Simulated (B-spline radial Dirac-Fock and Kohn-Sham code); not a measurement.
The astatine atom. The calculation used Dirac partial waves in the static Dirac–Fock field with Furness–McCarthy exchange, no polarisation or absorption (a B-spline radial atomic code).

Predict the main features of the following plot. Differential cross section for elastic electron scattering and the Sherman function against angle at 1.73 keV and 143 keV, computed at the marked angles.

At 1.73 keV the cross section is 220 bohr²/sr at 0°, 0.027 at 90° and 0.89 at 180°, with minima near 90° and 140°; among the marked angles the Sherman function is largest in size at 140° (−0.94), though it can peak far more sharply between them at a deep minimum; the integral is 9.03 bohr². At 143 keV the cross section is 914 bohr²/sr at 0°, 1.5 × 10⁻⁴ at 90° and 4.2 × 10⁻⁵ at 180°, without a marked minimum on this grid; among the marked angles the Sherman function is largest in size at 130° (−0.47); the integral is 0.743 bohr².

The computed plot:

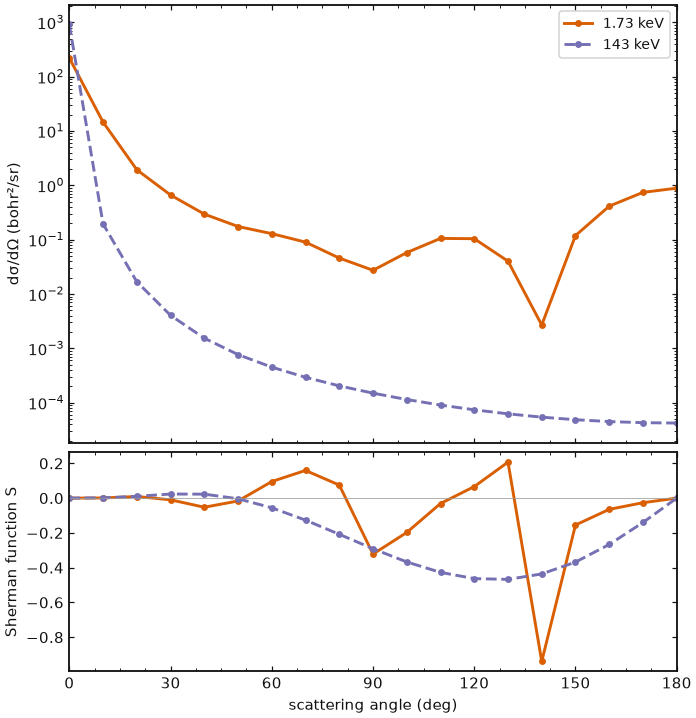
